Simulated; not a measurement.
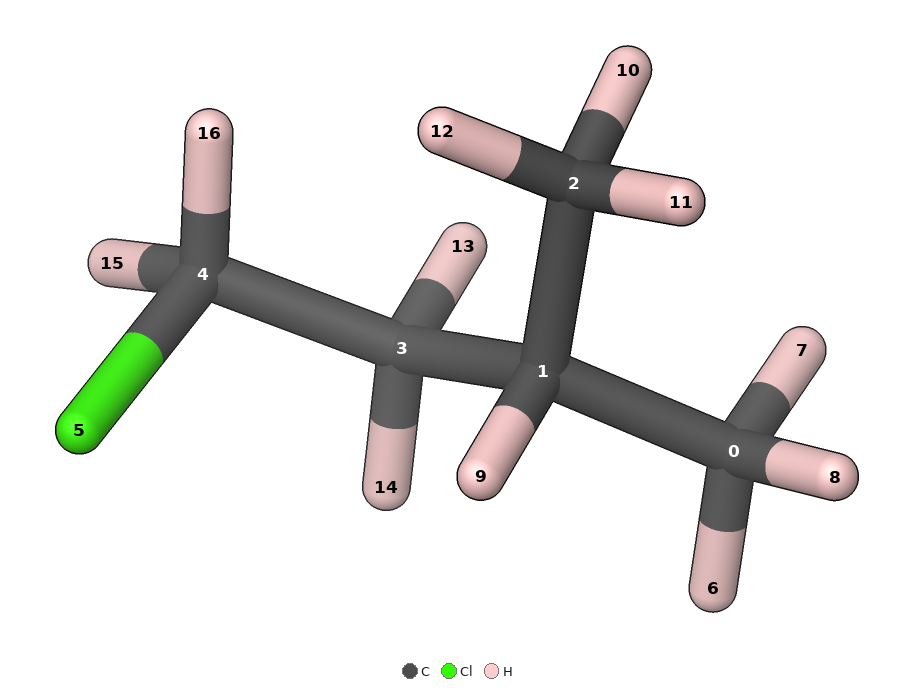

The structure as it stands in the input. Atoms are numbered from 0, in the order of the input.

Input file:

```yaml
crystal:
  periodic: [false, false, false]
  atoms:
    - {symbol: C, position_ang: [-0.897100, -1.704860, -0.180019]}
    - {symbol: C, position_ang: [-0.308019, -0.397423, 0.328263]}
    - {symbol: C, position_ang: [1.054938, -0.627808, 0.964167]}
    - {symbol: C, position_ang: [-0.252315, 0.619330, -0.807650]}
    - {symbol: C, position_ang: [0.284148, 1.984840, -0.447874]}
    - {symbol: Cl, position_ang: [-0.705881, 2.796575, 0.803135]}
    - {symbol: H, position_ang: [-1.885920, -1.552373, -0.620397]}
    - {symbol: H, position_ang: [-0.255305, -2.150275, -0.947305]}
    - {symbol: H, position_ang: [-0.998892, -2.432134, 0.628989]}
    - {symbol: H, position_ang: [-0.978520, 0.003745, 1.096660]}
    - {symbol: H, position_ang: [1.782145, -0.968539, 0.219278]}
    - {symbol: H, position_ang: [0.994146, -1.394419, 1.740264]}
    - {symbol: H, position_ang: [1.448333, 0.276791, 1.433122]}
    - {symbol: H, position_ang: [0.391210, 0.226894, -1.607502]}
    - {symbol: H, position_ang: [-1.251246, 0.734634, -1.240168]}
    - {symbol: H, position_ang: [0.281037, 2.647383, -1.312347]}
    - {symbol: H, position_ang: [1.297232, 1.937638, -0.050613]}
basis:
  gaussian: {orbitals: "6-31G*"}
hamiltonian: {xc: {name: BLYP}, dispersion: d3bj}
md: {timestep: 2 fs, n_steps: 50, ensemble: nve, temperature: 700, initial_velocities: maxwell_boltzmann, seed: 665}
```

It was started with:

```sh
dft run in.yaml --threads 2 --pin off --events-out ev --progress --plain --max-ram 32768MiB --backend cpu
```

Output (its end):

```
mean field -17882.71873445 eV, -657.1777921487 hartree, gradient 1.3e-5 eV, S^2 0.000000; 1 other end points of the search recorded, 0 dependent functions left out
the calculation of the forces begins
reference -17882.71906543 eV, -657.1778043123 hartree; 29, 29 occupied and 87, 87 virtual orbitals, 1550 factors
md step    50: t =   100.00 fs  T =   411.5 K  F+E_penalty+E_count = -17883.53870768 eV  E_kin = 0.797766 eV  conserved = -17882.74094138 eV  (50 SCF iters, 5 dispersion substeps)
Total energy: -17883.53903867 eV, -657.2079377728 hartree
Atom 0 at    -1.075374    -1.571296     0.007253 Å, force    -0.785593     0.105292    -2.063359 eV/Å
Atom 1 at    -0.121320    -0.422322     0.345812 Å, force    -2.178871     1.221063     0.057311 eV/Å
Atom 2 at     1.187401    -0.870079     0.784717 Å, force     4.098780    -1.210370     0.490028 eV/Å
Atom 3 at    -0.048330     0.626270    -0.809262 Å, force    -2.024030     1.200185     2.279858 eV/Å
Atom 4 at     0.360158     2.070216    -0.351730 Å, force     0.449414    -0.147509    -1.251740 eV/Å
Atom 5 at    -0.866967     2.807053     0.754364 Å, force    -0.211472     0.305160     0.196198 eV/Å
Atom 6 at    -1.906008    -1.102911    -0.587139 Å, force     0.087068    -0.442065     0.396661 eV/Å
Atom 7 at    -0.685424    -2.372260    -0.685375 Å, force     0.166267     0.496259     0.611005 eV/Å
Atom 8 at    -1.541199    -2.034780     0.865358 Å, force     0.004641    -0.359061     0.650258 eV/Å
Atom 9 at    -0.691309     0.167367     1.116616 Å, force     0.596457    -0.455658     0.104902 eV/Å
Atom 10 at     1.697647    -1.529646    -0.041243 Å, force    -0.695764     0.975816     1.105492 eV/Å
Atom 11 at     1.278622    -1.482094     1.728433 Å, force    -0.612734     0.270982    -0.583159 eV/Å
Atom 12 at     1.905249    -0.014765     0.985231 Å, force    -0.486174    -0.506436    -0.290360 eV/Å
Atom 13 at     0.638824     0.384419    -1.532694 Å, force     1.785286    -1.034033    -2.303534 eV/Å
Atom 14 at    -1.084574     0.621492    -1.187344 Å, force     0.277919     0.464803    -0.573831 eV/Å
Atom 15 at     0.550600     2.793807    -1.222821 Å, force    -0.564048    -0.917083     0.877897 eV/Å
Atom 16 at     1.311854     2.022221     0.187429 Å, force     0.092855     0.032654     0.296373 eV/Å
Dipole moment:     0.240276    -0.208202    -0.220217 e Å
```

The calculation finished and met its thresholds.

Run time: the run behind this (17 atoms in its input) took 2.4 min of wall time on 2 threads of AMD EPYC 7R13. The host was shared, so the time is rough. The program was a development build.
